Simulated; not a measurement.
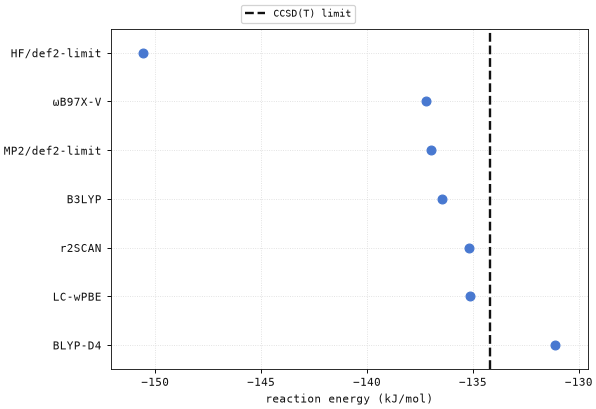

Electronic reaction energy of B₂Cl₄ (ClB(Cl)B(Cl)Cl) + C₂H₃F₃O (OCC(F)(F)F) → C₂H₂BCl₂F₃O (FC(F)(F)COB(Cl)Cl) + BHCl₂ (ClBCl) (SMILES in brackets) at several levels (functionals in def2-TZVPP unless a basis is named), isolated molecules at PBE0-D4 triple-zeta geometries, minima by their frequencies, no zero-point or thermal terms. The line is frozen-core CCSD(T) at the basis limit (MP2 extrapolated from triple and quadruple zeta, plus CCSD(T) less MP2 in a smaller set). No dispersion term is added to B3LYP, r2SCAN and LC-wPBE.

Which level comes closest to the line (CCSD(T) limit), and which misses most?

Closest LC-wPBE (−135.1 kJ/mol) and r2SCAN (−135.2 kJ/mol), against −134.2 kJ/mol; farthest HF/def2-limit (−150.6 kJ/mol).

Give the values.

```csv
level,kJ/mol,less CCSD(T) limit
HF/def2-limit,−150.6,−16.3
ωB97X-V,−137.2,−3.0
MP2/def2-limit,−137.0,−2.8
B3LYP,−136.5,−2.2
r2SCAN,−135.2,−1.0
LC-wPBE,−135.1,−0.9
BLYP-D4,−131.1,3.1
CCSD(T) limit,−134.2,0.0
```

Known limits of this run: one conformer of each flexible molecule.
